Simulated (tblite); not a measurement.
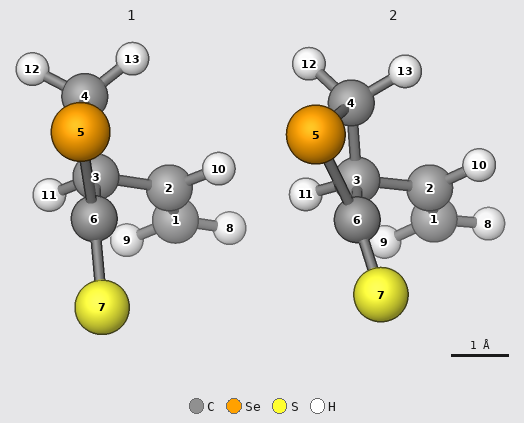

Two geometries of C5H6SSe, drawn at one scale. One is the start of a relaxation, the other its converged end. A ball-and-stick model, seen from a free direction.

Level of theory: GFN2-xTB geometry optimisation, gas phase in tblite 0.8.0. 

Question: Which geometry has the lower energy?

Answer: Structure 1 is the relaxed one. The atom that moves furthest after the best rigid fit is Se5 (0.50 Å). Largest moves by element: Se 0.50 Å, H 0.40 Å, S 0.38 Å, C 0.14 Å. Some distances before and after: C6–S7 1.435 → 1.608 Å, C4–Se5 1.915 → 1.980 Å, C3–C4 1.477 → 1.541 Å, C4–H12 1.142 → 1.088 Å. Bond angles that change, for instance: C2–C3–H11 115.0° → 109.3°, C2–C3–C4 109.3° → 114.1°, C3–C6–Se5 94.0° → 97.1°. Over 64 geometry steps the energy falls by 26.9 kcal/mol.

Run time: the GFN2-xTB geometry optimisation behind this (13 atoms in its input) took 0.66 s of wall time on one thread of Arm Neoverse N1, with a peak memory of 0.18 GiB. The host was shared with other jobs, which can slow a run.
